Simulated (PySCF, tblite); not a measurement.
# C5H13BF3P: geometry, infrared bands and NMR shifts

What infrared bands and NMR shifts should C5H13BF3P (`C[P@H+]([B-](F)(F)F)C(C)(C)C`) show?

Programs: tblite 0.8.0 and PySCF 2.14.0, with density-fitted response routines of our own. Each step states its level of theory. These are calculated values for one molecule in the gas phase, unless marked as measured. Atoms are numbered from 0 throughout.

## Step 1: Starting geometry

23 atoms, charge 0, multiplicity 1; geometry from: force field or distance geometry start.

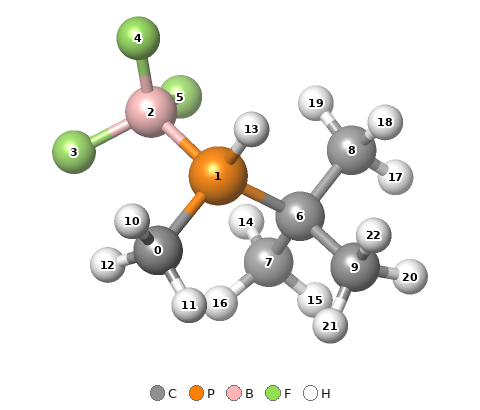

The starting geometry (carbon grey, phosphorus orange, boron pink, fluorine green, hydrogen white), atoms numbered.

## Step 2: Relaxing the molecule with GFN2-xTB

The job: settings as JSON, then the geometry in Å.

```
{"job": {"kind": "relax", "xc": "GFN2-xTB", "basis": "xTB"}, "charge": 0, "multiplicity": 1}
C     -1.902100    -1.389400    -0.236800
P     -0.912300    -0.115600     0.561100
B     -1.786100     1.518400     0.324600
F     -2.806700     1.374200    -0.732800
F     -2.457100     1.848900     1.572100
F     -0.914100     2.590400    -0.111600
C      0.805000    -0.086600     0.007600
C      0.857300     0.321400    -1.433100
C      1.611300     0.956300     0.775100
C      1.523100    -1.394100     0.212600
H     -2.709000    -1.661500     0.501100
H     -1.341200    -2.263600    -0.569700
H     -2.407400    -0.943100    -1.114300
H     -0.891500    -0.425600     1.940000
H      0.671700     1.416100    -1.551800
H      1.841100     0.102700    -1.873200
H      0.110500    -0.262200    -2.032200
H      2.611500     1.043500     0.304500
H      1.760800     0.578000     1.815300
H      1.085200     1.926800     0.843400
H      2.613600    -1.195500     0.068900
H      1.230000    -2.166000    -0.511400
H      1.401600    -1.746500     1.250800
```

The run is started by

```bash
OMP_NUM_THREADS=1 python probes_run.py task.json out
```

The driver reads the jobs from task.json and runs them one after another.

After this run come: Infrared spectrum with GFN2-xTB; Shielding tensors: PBE0/pcSseg-1.

**Question.** After this job, these run on its result: GFN2-xTB harmonic vibrations, gas phase; GIAO PBE0/pcSseg-1 NMR shielding, non-relativistic, gas phase. Predict these results of the whole session: strongest single infrared mode (GFN2-xTB); zero-point energy (GFN2-xTB); 13C shifts against TMS (PBE0/pcSseg-1); 1H shifts against TMS (PBE0/pcSseg-1); 31P shifts against H3PO4 (PBE0/pcSseg-1); 11B shifts against BF3·OEt2 (PBE0/pcSseg-1); 19F shifts against CFCl3 (PBE0/pcSseg-1); surface potential, least and greatest.

**Answer**, as computed:

```
                                   quantity                 value
  strongest single infrared mode (GFN2-xTB)  528 cm⁻¹, 403 km/mol
               zero-point energy (GFN2-xTB)        111.5 kcal/mol
     13C shifts against TMS (PBE0/pcSseg-1)   31.8, 28.2, 0.1 ppm
      1H shifts against TMS (PBE0/pcSseg-1)  3.77, 1.39, 1.29 ppm
   31P shifts against H3PO4 (PBE0/pcSseg-1)             -46.7 ppm
11B shifts against BF3·OEt2 (PBE0/pcSseg-1)              -1.2 ppm
   19F shifts against CFCl3 (PBE0/pcSseg-1)            -139.4 ppm
      surface potential, least and greatest    -1.61 V and 1.29 V
```

In words: Relaxing lowered the energy by 0.869 eV in 140 steps; the bonded pair that moved most is P1–B2, from 1.868 to 2.093 Å. All 63 modes are real, so the xTB geometry is a minimum. The strongest single mode, at 528 cm⁻¹, moves mainly B2. GFN2-xTB is a fitted tight-binding method: band positions and strengths are rough. Its intensities can rank the bands wrongly. At PBE0/pcSseg-1: The largest span, 130 ppm, is at P1, where the paramagnetic term is -608 ppm.

Wall times with 23 atoms in the input: PBE0/pcSseg-1 NMR shielding in PySCF, 69 s, on one thread of Arm Neoverse V1. The hosts were shared with other jobs, which can slow a run.
